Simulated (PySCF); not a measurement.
## Run report: C₆H₁₀S₂, spin–spin coupling calculation

The run: spin–spin coupling calculation of C₆H₁₀S₂, SMILES C1CSC(C2CC2)S1. Method and program: BLYP/def2-SVPD indirect spin-spin coupling, non-relativistic, gas phase (PySCF 2.14.0).

The geometry comes from this level: GFN2-xTB.

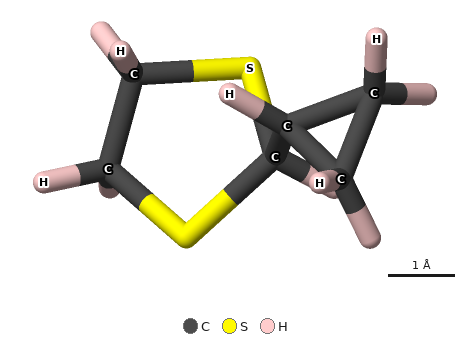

**Figure 1.** The structure as given in the input (stick view, seen at a tilt).

## Input
```
{"job": {"kind": "j", "xc": "BLYP", "basis": "def2-SVPD"}, "charge": 0, "multiplicity": 1}
C      2.519062     0.487387    -0.538909
C      2.179237    -0.816728     0.145387
S      0.792565    -1.550038    -0.773322
C     -0.191166    -0.018064    -0.717657
C     -1.018443     0.079928     0.527202
C     -2.262905     0.918059     0.519292
C     -2.368601    -0.573817     0.556124
S      0.970719     1.408188    -0.861325
H      3.002164     0.310540    -1.500571
H      3.151153     1.121676     0.080893
H      1.872009    -0.664821     1.180649
H      3.008112    -1.521303     0.108432
H     -0.821602    -0.013024    -1.607585
H     -0.438401     0.067791     1.441889
H     -2.502230     1.477576     1.410162
H     -2.519921     1.428519    -0.396128
H     -2.684184    -1.051402     1.470632
H     -2.696328    -1.084147    -0.336801
```

The first line tells a small driver script what to run in PySCF; the rest is the geometry in Å.

Run on 1 CPU thread, shared host.

Launch command:
```bash
OMP_NUM_THREADS=1 python <driver script> task.json out
```

## The program's output
```
coarse grid: 15968 points
cycle   1  E = -1030.2319626895  dE =  7.902e-01  |g| = 5.118e-01  |ddm| = 8.977e+00
cycle   2  E = -1030.1204082980  dE =  1.116e-01  |g| = 8.276e-01  |ddm| = 2.314e+00
cycle   3  E = -1030.3081166086  dE = -1.877e-01  |g| = 1.070e-01  |ddm| = 1.538e+00
cycle   4  E = -1030.3109018702  dE = -2.785e-03  |g| = 4.874e-02  |ddm| = 4.167e-01
cycle   5  E = -1030.3114621552  dE = -5.603e-04  |g| = 1.633e-02  |ddm| = 1.118e-01
cycle   6  E = -1030.3115218205  dE = -5.967e-05  |g| = 5.503e-03  |ddm| = 4.533e-02
cycle   7  E = -1030.3115301751  dE = -8.355e-06  |g| = 1.658e-03  |ddm| = 1.638e-02
final grid: 144464 points
cycle   8  E = -1030.4599906542  dE = -7.849e-05  |g| = 9.915e-03  |ddm| = 2.629e-01
cycle   9  E = -1030.4599267727  dE =  6.388e-05  |g| = 1.819e-02  |ddm| = 5.123e-02
cycle  10  E = -1030.4600155919  dE = -8.882e-05  |g| = 2.597e-03  |ddm| = 3.767e-02
cycle  11  E = -1030.4600173740  dE = -1.782e-06  |g| = 5.439e-04  |ddm| = 6.395e-03
cycle  12  E = -1030.4600174506  dE = -7.657e-08  |g| = 1.497e-04  |ddm| = 1.705e-03
cycle  13  E = -1030.4600174564  dE = -5.832e-09  |g| = 6.519e-05  |ddm| = 4.636e-04
cycle  14  E = -1030.4600174575  dE = -1.100e-09  |g| = 1.845e-05  |ddm| = 1.327e-04
cycle  15  E = -1030.4600174576  dE = -8.640e-11  |g| = 5.363e-06  |ddm| = 5.643e-05
```

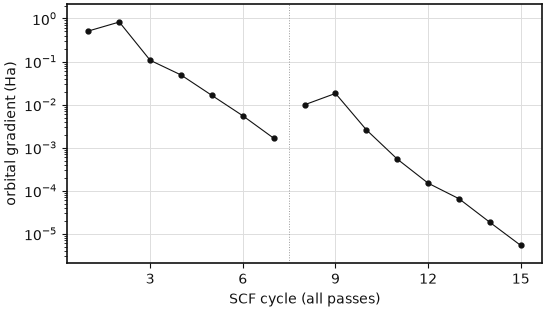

**Figure 2.** Convergence of the self-consistent field: orbital gradient against the SCF cycle. The dotted line marks the change from a coarse to the final integration grid. The first 7 cycles use a coarse grid, the final grid takes over at cycle 8, and the field converges after 15 cycles in all.

```
converged SCF energy = -1030.4600174576

Indirect spin-spin couplings (Hz)
  i      j    bonds     total        FC       PSO       DSO        SD
  0 C    1 C    1     76.372    77.089    -0.988     0.271         -
  0 C    2 S    2      0.278     0.907    -0.639     0.010         -
  0 C    3 C    2      0.686     0.692    -0.055     0.049         -
  0 C    4 C    3     -0.111    -0.083    -0.017    -0.012         -
  0 C    5 C    4      0.189     0.221     0.018    -0.051         -
  0 C    6 C    4      0.625     0.665     0.018    -0.057         -
  0 C    7 S    1    -14.139   -15.008     0.821     0.048         -
  0 C    8 H    1    189.464   188.036     0.388     1.040         -
  0 C    9 H    1    181.307   179.850     0.449     1.008         -
  0 C   10 H    2     -3.198    -3.150    -0.061     0.013         -
  0 C   11 H    2     -2.340    -2.406     0.101    -0.035         -
  0 C   12 H    3      5.604     5.747     0.154    -0.297         -
  1 C    2 S    1    -13.961   -14.350     0.340     0.048         -
  1 C    3 C    2      1.618     1.761    -0.219     0.076         -
  1 C    4 C    3     -0.545    -0.528    -0.055     0.039         -
  1 C    7 S    2     -0.327     0.139    -0.474     0.009         -
  1 C    8 H    2     -5.131    -5.114    -0.026     0.008         -
  1 C    9 H    2     -2.648    -2.724     0.104    -0.027         -
  1 C   10 H    1    185.226   183.722     0.404     1.100         -
  1 C   11 H    1    183.349   181.849     0.476     1.025         -
  1 C   12 H    3      5.766     5.947     0.206    -0.387         -
  1 C   13 H    4      0.475     0.350    -0.222     0.347         -
  2 S    3 C    1    -17.509   -17.286    -0.284     0.061         -
  2 S    4 C    2      1.104     1.232    -0.142     0.015         -
  2 S    5 C    3      1.369     1.606    -0.221    -0.016         -
  2 S    6 C    3      0.592     0.632    -0.042     0.002         -
  2 S    8 H    3      0.064     0.235    -0.180     0.010         -
  2 S    9 H    3      2.313     2.468    -0.039    -0.116         -
  2 S   10 H    2      0.106     0.225    -0.107    -0.012         -
  2 S   11 H    2      5.525     5.359     0.183    -0.016         -
  2 S   12 H    2      4.738     4.736    -0.013     0.015         -
  2 S   13 H    3      0.632     0.713    -0.107     0.025         -
  2 S   14 H    4      0.392     0.484    -0.013    -0.080         -
  2 S   15 H    4     -0.207    -0.147    -0.005    -0.055         -
  3 C    4 C    1    103.533   104.496    -1.310     0.347         -
  3 C    5 C    2     -1.122    -0.986    -0.177     0.041         -
  3 C    6 C    2     -1.238    -1.102    -0.177     0.041         -
  3 C    7 S    1    -18.148   -18.676     0.467     0.061         -
  3 C    8 H    3     -0.301    -0.282     0.088    -0.106         -
  3 C    9 H    3      6.656     6.800     0.167    -0.311         -
  3 C   10 H    3      1.088     1.061    -0.192     0.219         -
  3 C   11 H    3     10.532    10.730     0.185    -0.383         -
  3 C   12 H    1    193.592   192.200    -0.015     1.407         -
  3 C   13 H    2     -2.731    -2.729    -0.145     0.143         -
  3 C   14 H    3      3.704     3.744     0.229    -0.270         -
  3 C   15 H    3      7.896     7.743    -0.116     0.269         -
  3 C   16 H    3      3.791     3.829     0.231    -0.269         -
  3 C   17 H    3      8.229     8.066    -0.111     0.274         -
  4 C    5 C    1     35.550    36.013    -0.704     0.241         -
  4 C    6 C    1     35.980    36.488    -0.748     0.240         -
  4 C    7 S    2      3.767     3.896    -0.144     0.016         -
  4 C    8 H    4      1.619     1.742     0.164    -0.286         -
  4 C   10 H    4      0.310     0.164    -0.243     0.388         -
  4 C   11 H    4     -0.553    -0.444     0.129    -0.238         -
  4 C   12 H    2     -4.173    -4.220    -0.090     0.137         -
  4 C   13 H    1    210.737   209.014     0.411     1.312         -
  4 C   14 H    2     -2.973    -3.024     0.235    -0.185         -
  4 C   15 H    2     -4.100    -4.201     0.259    -0.158         -
  4 C   16 H    2     -2.893    -2.943     0.237    -0.187         -
  4 C   17 H    2     -4.142    -4.246     0.260    -0.156         -
  5 C    6 C    1     35.876    36.186    -0.504     0.194         -
  5 C    7 S    3      0.623     0.622    -0.003     0.003         -
  5 C   10 H    5      0.153     0.185     0.038    -0.071         -
  5 C   11 H    5      0.360     0.461     0.180    -0.280         -
  5 C   12 H    3      2.928     2.768    -0.008     0.168         -
  5 C   13 H    2     -2.695    -2.715     0.211    -0.191         -
  5 C   14 H    1    206.407   204.829     0.701     0.877         -
  5 C   15 H    1    203.056   201.437     0.693     0.926         -
  5 C   16 H    2     -3.450    -3.472     0.349    -0.327         -
  5 C   17 H    2     -3.386    -3.423     0.328    -0.292         -
  6 C    7 S    3      1.811     1.976    -0.149    -0.015         -
  6 C    8 H    5      0.150     0.252     0.162    -0.264         -
  6 C    9 H    5      0.172     0.266     0.145    -0.238         -
  6 C   10 H    5      0.281     0.294     0.007    -0.021         -
  6 C   12 H    3      2.732     2.568    -0.014     0.178         -
  6 C   13 H    2     -2.330    -2.350     0.217    -0.197         -
  6 C   14 H    2     -3.431    -3.457     0.351    -0.325         -
  6 C   15 H    2     -3.414    -3.452     0.332    -0.295         -
  6 C   16 H    1    208.390   206.805     0.706     0.879         -
  6 C   17 H    1    202.004   200.377     0.699     0.928         -
  7 S    8 H    2      1.117     1.311    -0.182    -0.012         -
  7 S    9 H    2      4.872     4.729     0.159    -0.015         -
  7 S   10 H    3      0.447     0.520    -0.075     0.002         -
  7 S   11 H    3      1.738     1.805     0.047    -0.115         -
  7 S   12 H    2      3.521     3.504     0.002     0.014         -
  7 S   13 H    3      0.548     0.652    -0.133     0.030         -
  7 S   15 H    4      0.188     0.070     0.084     0.034         -
  7 S   16 H    4      0.650     0.710     0.018    -0.078         -
  7 S   17 H    4     -0.185    -0.160     0.028    -0.053         -
  8 H    9 H    2     -9.426    -9.380     1.904    -1.951         -
  8 H   10 H    3      9.257     9.884     1.832    -2.459         -
  8 H   11 H    3      3.773     3.387     0.154     0.233         -
  8 H   12 H    4     -0.597    -0.248     0.389    -0.738         -
  8 H   13 H    5     -0.390     0.034     0.709    -1.133         -
  8 H   14 H    6     -0.390    -0.003     0.637    -1.023         -
  8 H   15 H    6     -0.392    -0.013     0.463    -0.841         -
  8 H   16 H    6     -0.361     0.002     0.656    -1.019         -
  8 H   17 H    6     -0.348    -0.010     0.490    -0.828         -
  9 H   10 H    3      3.505     3.132     0.107     0.266         -
  9 H   11 H    3      1.256     1.233     0.742    -0.719         -
  9 H   12 H    4     -1.245    -0.436     1.106    -1.916         -
  9 H   14 H    6     -0.189     0.016     0.315    -0.519         -
  9 H   15 H    6     -0.359     0.003     0.456    -0.818         -
  9 H   16 H    6     -0.235     0.021     0.521    -0.776         -
  9 H   17 H    6     -0.288     0.089     0.648    -1.024         -
 10 H   11 H    2    -10.428   -10.414     1.821    -1.834         -
 10 H   12 H    4     -1.086    -0.425     1.011    -1.671         -
 10 H   13 H    5      1.030    -0.039    -2.139     3.208         -
 10 H   15 H    6     -0.215     0.004     0.492    -0.711         -
 10 H   17 H    6     -0.188     0.014     0.383    -0.585         -
 11 H   12 H    4     -1.032    -0.222     1.095    -1.904         -
 11 H   13 H    5     -0.209    -0.045     0.408    -0.572         -
 11 H   15 H    6     -0.309     0.094     0.708    -1.111         -
 11 H   16 H    6     -0.278    -0.014     0.468    -0.732         -
 11 H   17 H    6     -0.375     0.022     0.545    -0.942         -
 12 H   13 H    3      8.266     8.884     1.751    -2.369         -
 12 H   14 H    4     -0.428    -0.177     1.128    -1.379         -
 12 H   15 H    4      0.712    -0.078    -1.142     1.932         -
 12 H   16 H    4     -0.386    -0.142     1.117    -1.361         -
 12 H   17 H    4      0.762    -0.061    -1.194     2.016         -
 13 H   14 H    3      6.438     6.236     0.101     0.102         -
 13 H   15 H    3      2.821     3.417     1.831    -2.427         -
 13 H   16 H    3      6.266     6.077     0.118     0.072         -
 13 H   17 H    3      2.943     3.542     1.841    -2.441         -
 14 H   15 H    2     -7.022    -6.550     2.291    -2.763         -
 14 H   16 H    3      6.635     6.612     0.402    -0.379         -
 14 H   17 H    3      3.920     4.606     1.995    -2.681         -
 15 H   16 H    3      3.910     4.595     1.992    -2.677         -
 15 H   17 H    3      7.377     7.258     0.281    -0.162         -
 16 H   17 H    2     -7.050    -6.578     2.291    -2.763         -
```

## Summary

| quantity | value |
| --- | --- |
| outcome | converged |
| total energy | −1030.460017 hartree |
| HOMO | −5.07 eV |
| LUMO | −0.79 eV |
| dipole moment | 1.32 D |
| wall time | 65 s |
| peak memory | 0.84 GiB |

## Notes

Settings chosen away from the usual ones: BLYP/def2-SVPD.

Hardware used: one thread of Arm Neoverse V1. The machine was shared with other jobs.
